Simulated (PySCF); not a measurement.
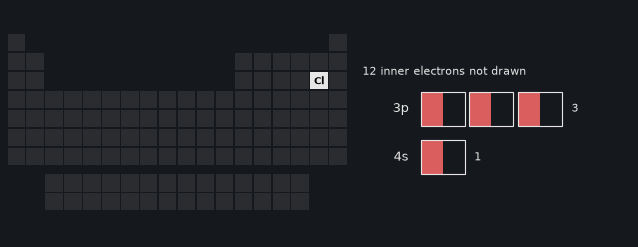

Figure 1. Left, the place of chlorine in the periodic table; right, the outer shells of the nominal configuration: a box for each of the 2l + 1 orbitals, shaded by the share of the shell that is filled, with the electron count at the right.

**Cl⁺: atomic calculation**

System: Cl⁺, configuration 1s2 2s2 2p6 3s2 3p3 4s1, multiplicity 5.
Method: unrestricted TPSS, aug-cc-pwCVQZ, non-relativistic, point nucleus (PySCF).

**The input**
```python
from pyscf import gto, scf, dft, mp, cc
import basis_set_exchange as bse
mol = gto.M(atom="Cl 0 0 0", charge=1, spin=4, symmetry="D2h",
            basis=gto.basis.parse(bse.get_basis("aug-cc-pwCVQZ", elements=["Cl"], fmt="nwchem")))
mf = dft.UKS(mol, xc="TPSS")
mf.irrep_nelec = {'Ag': (4, 3), 'B1u': (2, 1), 'B2u': (2, 1), 'B3u': (2, 1)}
mf.kernel()
```

The script is an equivalent of what the driver set up; the driver started from orbitals of its own, so the log can be shorter than this script's would be, and it computed the properties (radii, ⟨L²⟩, response) afterwards. It held the occupations shell by shell, which the script's counts by irreducible representation don't always enforce.

Hardware: 1 CPU thread, shared host.

**The program's output (extracts)**
```
damping factor = 0
level_shift factor = 0
DIIS = <class 'pyscf.scf.diis.CDIIS'>
diis_start_cycle = 1
diis_space = 10
diis_damp = 0
SCF conv_tol = 1e-09
SCF conv_tol_grad = None
number electrons alpha = 10  beta = 6
XC functionals = TPSS
    J. Tao, J. P. Perdew, V. N. Staroverov, and G. E. Scuseria.,  Phys. Rev. Lett. 91, 146401 (2003)
    J. P. Perdew, J. Tao, V. N. Staroverov, and G. E. Scuseria.,  J. Chem. Phys. 120, 6898 (2004)
    J. Tao, J. P. Perdew, V. N. Staroverov, and G. E. Scuseria.,  Phys. Rev. Lett. 91, 146401 (2003)
    J. P. Perdew, J. Tao, V. N. Staroverov, and G. E. Scuseria.,  J. Chem. Phys. 120, 6898 (2004)
cycle= 1 E= -459.206429082207  delta_E= -0.0058  |g|= 0.0113  |ddm|= 0.727
cycle= 2 E= -459.206456771524  delta_E= -2.77e-05  |g|= 0.00207  |ddm|= 0.0477
cycle= 3 E= -459.20645873017  delta_E= -1.96e-06  |g|= 0.000674  |ddm|= 0.0163
cycle= 4 E= -459.206458835949  delta_E= -1.06e-07  |g|= 0.000146  |ddm|= 0.00201
cycle= 5 E= -459.206458840048  delta_E= -4.1e-09  |g|= 1.13e-05  |ddm|= 0.00108
cycle= 6 E= -459.206458840242  delta_E= -1.93e-10  |g|= 4.06e-07  |ddm|= 0.000318
converged SCF energy = -459.206458840242  <S^2> = 6.0002453  2S+1 = 5.0000981
```

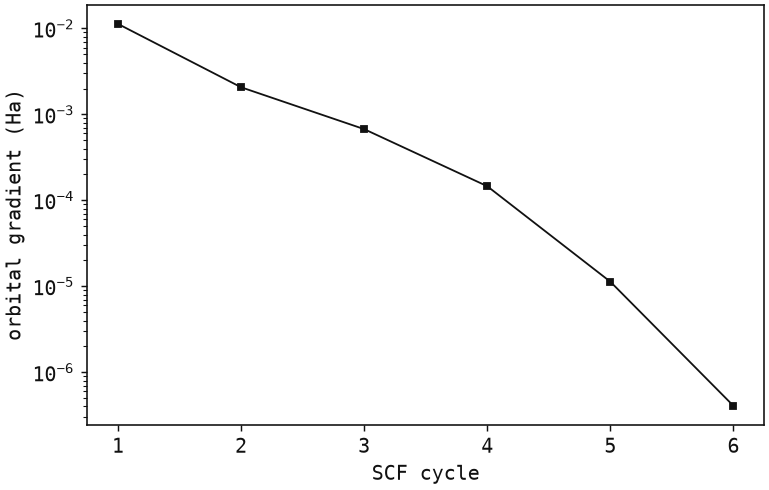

Figure 2. Convergence: orbital gradient against the SCF cycle. The residual falls at every step. It goes from 0.011 to 4.1×10⁻⁷ in 6 steps.

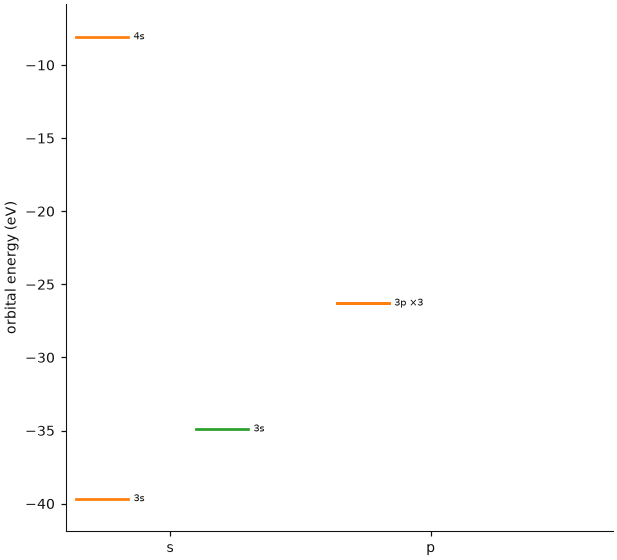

Figure 3. Orbital energies of the mean field, from the top down to −39.7 eV, by angular momentum, α spin at the left of each column and β at the right; ×n counts the orbitals under one label. Empty levels that the record names by l alone aren't drawn. The highest filled orbital is 4s α at −8.06 eV, the lowest empty one p β at −21.9 eV.

**Key numbers**

| quantity | value |
| --- | --- |
| outcome | converged |
| total energy | −459.206459 hartree |
| kinetic energy | 458.702634 hartree |
| ⟨S²⟩ | 6.000 |
| SCF iterations | 6 |
| CPU time | 4.5 s (integrals apart) |

**Remarks**

The driver held the occupations shell by shell, and empty d levels lie below the filled 4s. The script shown fixes the counts by irreducible representation only, so by itself it can fall to another configuration. This is not the ground configuration of the species.
